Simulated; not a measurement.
# CH₆BNO: what the fields show

```yaml
atoms:
  - { symbol: B, position_ang: [-1.0878, 0.9807, -0.5437] }
  - { symbol: N, position_ang: [-0.0936, 0.5441, 0.3190] }
  - { symbol: C, position_ang: [0.3661, -0.8101, 0.4727] }
  - { symbol: O, position_ang: [1.7048, -0.9739, 0.0887] }
  - { symbol: H, position_ang: [-1.6420, 0.1727, -1.2334] }
  - { symbol: H, position_ang: [-1.3615, 2.1443, -0.5765] }
  - { symbol: H, position_ang: [0.4019, 1.2032, 0.9021] }
  - { symbol: H, position_ang: [-0.3106, -1.4498, -0.1038] }
  - { symbol: H, position_ang: [0.3306, -1.1135, 1.5219] }
  - { symbol: H, position_ang: [1.7752, -0.7489, -0.8440] }
```

Geometry: PBE0-D4/def2-TZVP.

Level of theory: RKS PBE0-D4/def2-TZVPP.

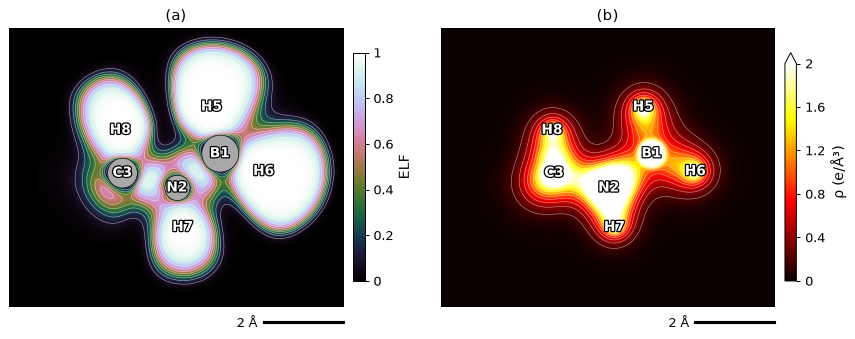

Figure 1. (a) electron localisation function; (b) electron density on the plane of atoms B1, N2 and C3. Grey discs cover the atomic cores in the ELF map.

**Interpret the plot.**

- Atoms in the plane: B, N, C and H.
- B–N (1.39 Å): the density is about 2 e/Å³ at the midpoint; the ELF peaks at about 0.90 between the atoms, as expected for a short, strongly polar bond.
- C–N (1.44 Å): ρ at the midpoint is about 2 e/Å³; the ELF peaks at about 0.95 between the atoms: a covalent bond.
- N–H (1.01 Å): ρ is about 3 e/Å³ halfway; the ELF climbs to about 1 towards the hydrogen, as it does in any bond to H; an ordinary covalent bond to hydrogen.
- C–H (1.10 Å): the density is about 2.1 e/Å³ at the midpoint; the ELF climbs to about 1 towards the hydrogen (a covalent bond by its length).
- B–H (1.20 Å): the density is about 1.3 e/Å³ at the midpoint; the ELF climbs to about 1 towards the hydrogen; a covalent bond by its length.

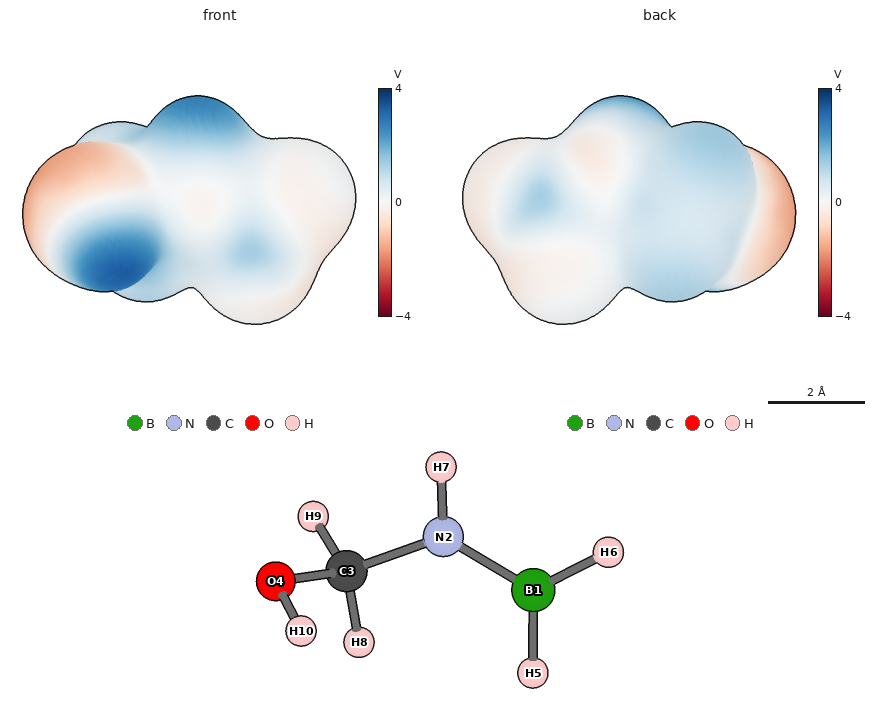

Figure 2. The electrostatic potential painted on the density surface at 0.004 e/bohr³, seen from the front and from behind; the colour scale runs from red (negative) to blue (positive). The bare structure is drawn below in the same view.

**Where is the surface potential most negative and most positive?**

The most negative region (about −1.6 V) lies over O4, the most positive (about +3.2 V) over H10. O4 is a likely acceptor of a hydrogen bond.

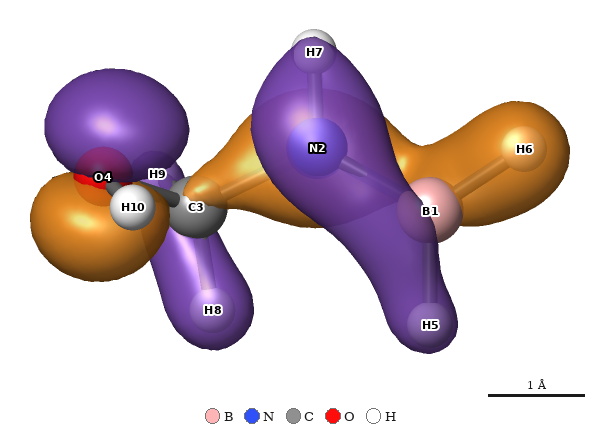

Figure 3. The HOMO−1 at ±0.15 Å⁻³ᐟ² (orange and purple are the two phases), seen across its widest extent.

**Where does this orbital lie, and at what energy?**

By Hirshfeld shares it lies mainly on O4 (about 30 %), N2 (about 30 %), B1 (about 15 %) and C3 (about 10 %). Its energy is −8.90 eV.

Run time: the PBE0-D4/def2-TZVPP single point behind this (10 atoms in its input) took 2.9 s (wall time) on 2 threads of Arm Neoverse V1. Command: `dft run in.yaml --threads 2 --pin off --events-out ev --progress --plain --max-ram 4352MiB`. The host was shared, so the time is rough. The program was a development build.
